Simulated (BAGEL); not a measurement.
# BGeH5 (SMILES [BH2][GeH3]): HF/6-31G(d) (density fitting with qzvpp-jkfit, spherical functions)

What is the vertical electron affinity of BGeH5 at HF/6-31G* (density fitting with qzvpp-jkfit, spherical functions)? 

Program for the calculation: BAGEL 1.2.2.

**1. The system as given**

The species is BGeH5 (7 atoms), meant as a singlet with charge 0. SMILES: `[BH2][GeH3]`. Geometry: relaxed at PBE0-D4/def2-TZVP.

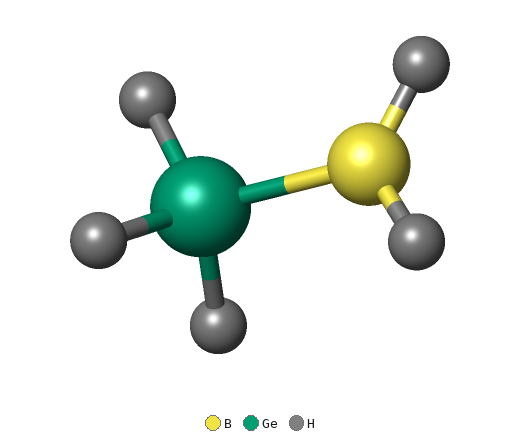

Viewed from a chosen angle; boron yellow, germanium teal, hydrogen grey.

**2. The energy at HF/6-31G(d) (density fitting with qzvpp-jkfit, spherical functions)**

calc.json

```json
{ "bagel" : [

{
  "title" : "molecule",
  "basis" : "6-31gs.json",
  "df_basis" : "qzvpp-jkfit",
  "angstrom" : true,
  "geometry" : [
    { "atom" : "B", "xyz" : [       0.007500,      -1.219800,       0.268100 ] },
    { "atom" : "Ge", "xyz" : [       0.048900,       0.786100,      -0.183400 ] },
    { "atom" : "H", "xyz" : [      -1.044400,      -1.784600,       0.312800 ] },
    { "atom" : "H", "xyz" : [       0.997700,      -1.849300,       0.488600 ] },
    { "atom" : "H", "xyz" : [      -0.601100,       1.019700,      -1.562200 ] },
    { "atom" : "H", "xyz" : [      -0.799800,       1.566200,       0.840700 ] },
    { "atom" : "H", "xyz" : [       1.452500,       1.413700,      -0.210300 ] }
  ]
},

{ "title" : "hf", "charge" : 0 },

{ "title" : "print", "file" : "orbitals.molden", "orbitals" : true }

]}
```

The basis set 6-31G* is read from a file made from the Basis Set Exchange's data (not shown).

Started as:

```bash
$ BAGEL_NUM_THREADS=1 BAGEL calc.json > calc.out
```

Standard output:

```text
* using 1 threads per process

  ===============================================================
  ===============================================================

  *** Geometry ***

  { "atom" : "B", "xyz" : [      0.014173,     -2.305088,      0.506636 ] },
  { "atom" : "Ge", "xyz" : [      0.092408,      1.485514,     -0.346576 ] },
  { "atom" : "H", "xyz" : [     -1.973630,     -3.372405,      0.591106 ] },
  { "atom" : "H", "xyz" : [      1.885380,     -3.494671,      0.923320 ] },
  { "atom" : "H", "xyz" : [     -1.135914,      1.926954,     -2.952130 ] },
  { "atom" : "H", "xyz" : [     -1.511403,      2.959689,      1.588693 ] },
  { "atom" : "H", "xyz" : [      2.744827,      2.671506,     -0.397409 ] },

  Number of auxiliary basis functions:      431

  Since a DF basis is specified, we compute 2- and 3-index integrals:
    o Being stored without compression. Storage requirement is 0.011 GB

  Number of basis functions:       56
  Number of electrons      :       42

    * METHOD: MOLECULE                             0.29

  *** RHF ***

  === Nuclear Repulsion ===
    94.8513675799

      * DIIS with orbital gradients will be used.

  === RHF iteration (6-31gs.json) ===
      0      -2102.58473969          0.00909581           0.05
      1      -2102.61607024          0.00251821           0.05
      2      -2102.61883079          0.00085889           0.05
      3      -2102.61895670          0.00015109           0.05
      4      -2102.61896696          0.00004218           0.05
      5      -2102.61896796          0.00000794           0.05
      6      -2102.61896800          0.00000172           0.05
      7      -2102.61896801          0.00000018           0.05
      8      -2102.61896801          0.00000005           0.05
      9      -2102.61896801          0.00000001           0.05
     10      -2102.61896801          0.00000000           0.05
    * SCF iteration converged.

    * Permanent dipole moment:
           (   -0.022456,     0.248838,    -0.058855) a.u.

    * METHOD: HF                                   0.75

    * METHOD: PRINT                                0.02

  ===============================================================
```

Wall time 1.2 s (1 thread of Arm Neoverse N1, shared host); peak memory 0.081 GiB.

**3. The doublet anion, same level**

input.json

```json
{ "bagel": [

{
  "title": "molecule",
  "basis": "6-31gs.json",
  "df_basis": "qzvpp-jkfit",
  "angstrom": true,
  "geometry": [
    { "atom": "B", "xyz": [    0.007500,   -1.219800,    0.268100 ] },
    { "atom": "Ge", "xyz": [    0.048900,    0.786100,   -0.183400 ] },
    { "atom": "H", "xyz": [   -1.044400,   -1.784600,    0.312800 ] },
    { "atom": "H", "xyz": [    0.997700,   -1.849300,    0.488600 ] },
    { "atom": "H", "xyz": [   -0.601100,    1.019700,   -1.562200 ] },
    { "atom": "H", "xyz": [   -0.799800,    1.566200,    0.840700 ] },
    { "atom": "H", "xyz": [    1.452500,    1.413700,   -0.210300 ] }
  ]
},
{
  "title": "uhf",
  "charge": -1,
  "nopen": 1
},
{
  "title": "print",
  "file": "orbitals.molden",
  "orbitals": true
}

]}
```

The basis set 6-31G* is read from a file made from the Basis Set Exchange's data (not shown).

Started as:

```bash
$ BAGEL_NUM_THREADS=1 BAGEL input.json > input.out
```

Standard output:

```text
* using 1 threads per process

  ===============================================================
  ===============================================================

  *** Geometry ***

  { "atom" : "B", "xyz" : [      0.014173,     -2.305088,      0.506636 ] },
  { "atom" : "Ge", "xyz" : [      0.092408,      1.485514,     -0.346576 ] },
  { "atom" : "H", "xyz" : [     -1.973630,     -3.372405,      0.591106 ] },
  { "atom" : "H", "xyz" : [      1.885380,     -3.494671,      0.923320 ] },
  { "atom" : "H", "xyz" : [     -1.135914,      1.926954,     -2.952130 ] },
  { "atom" : "H", "xyz" : [     -1.511403,      2.959689,      1.588693 ] },
  { "atom" : "H", "xyz" : [      2.744827,      2.671506,     -0.397409 ] },

  Number of auxiliary basis functions:      431

  Since a DF basis is specified, we compute 2- and 3-index integrals:
    o Being stored without compression. Storage requirement is 0.011 GB

  Number of basis functions:       56
  Number of electrons      :       42

    * METHOD: MOLECULE                             0.28

  *** Open-shell HF ***

  === Nuclear Repulsion ===
    94.8513675799

      * DIIS with orbital gradients will be used.

  === UHF iteration (6-31gs.json) ===
      0      -2102.51818457          0.02730305           0.09
      1      -2102.58574459          0.00793653           0.09
      2      -2102.59290899          0.00271405           0.09
      3      -2102.59373491          0.00063647           0.09
      4      -2102.59390033          0.00019382           0.09
      5      -2102.59392168          0.00007330           0.09
      6      -2102.59394331          0.00002807           0.09
      7      -2102.59394770          0.00001059           0.09
      8      -2102.59394831          0.00000160           0.09
      9      -2102.59394832          0.00000057           0.09
     10      -2102.59394832          0.00000021           0.09
     11      -2102.59394832          0.00000009           0.09
     12      -2102.59394832          0.00000005           0.09
     13      -2102.59394832          0.00000002           0.09
     14      -2102.59394832          0.00000001           0.10
    * SCF iteration converged.

    * S^2 (UHF) is 0.7632

    * Permanent dipole moment:
           (   -0.088484,    -1.821237,     0.405420) a.u.

    * METHOD: UHF                                  1.64

    * METHOD: PRINT                                0.02

  ===============================================================
```

Wall time 2.1 s (1 thread of Arm Neoverse N1, shared host); peak memory 0.081 GiB.

**4. Outcome**

At HF/6-31G* (density fitting with qzvpp-jkfit, spherical functions):

```
                                         quantity           value
                      singlet BGeH5: total energy  -2102.61897 Eh
                     singlet BGeH5: dipole moment          0.65 D
                       singlet BGeH5: HOMO energy       -11.12 eV
                       singlet BGeH5: LUMO energy         1.62 eV
                     singlet BGeH5: HOMO–LUMO gap        12.75 eV
                      doublet anion: total energy  -2102.59395 Eh
                              doublet anion: ⟨S²⟩           0.763
vertical electron affinity (to the doublet anion)       -0.681 eV
```

What this shows: The anion lies 0.68 eV (65.7 kJ/mol) above the neutral: the electron isn't bound at this level, and such a value depends on the basis. Without diffuse functions anions come out too high. Hartree–Fock misses the correlation that binds many anions.
